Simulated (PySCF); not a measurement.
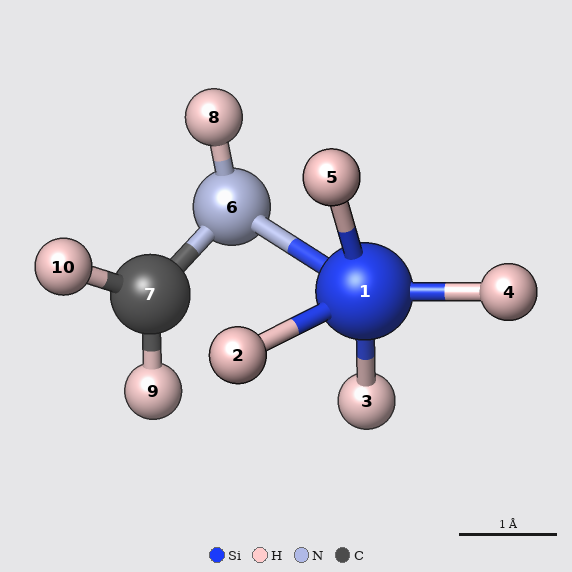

The view is orthographic, and the bar gives the scale. The computed structure is the end point of a PBE0-D4/def2-TZVP saddle-point search.

Reconstruct the coordinates (Å) as seen: x to the right, y up, z towards the viewer, origin at the mean of the atomic positions.

```xyz
10
CH7NSi
Si   1.06  -0.13   0.27
H   -0.25  -0.78   0.98
H    1.08  -1.25  -0.72
H    2.54  -0.13   0.58
H    0.72   1.05   1.16
N   -0.31   0.75  -0.85
C   -1.15  -0.15  -0.36
H   -0.50   1.67  -0.47
H   -1.12  -1.15  -0.79
H   -2.05   0.13   0.19
```

Run time: the calculation behind this (10 atoms in its input) took 62 s of wall time on 4 threads of Arm Neoverse V2. The host was shared, so the time is rough.
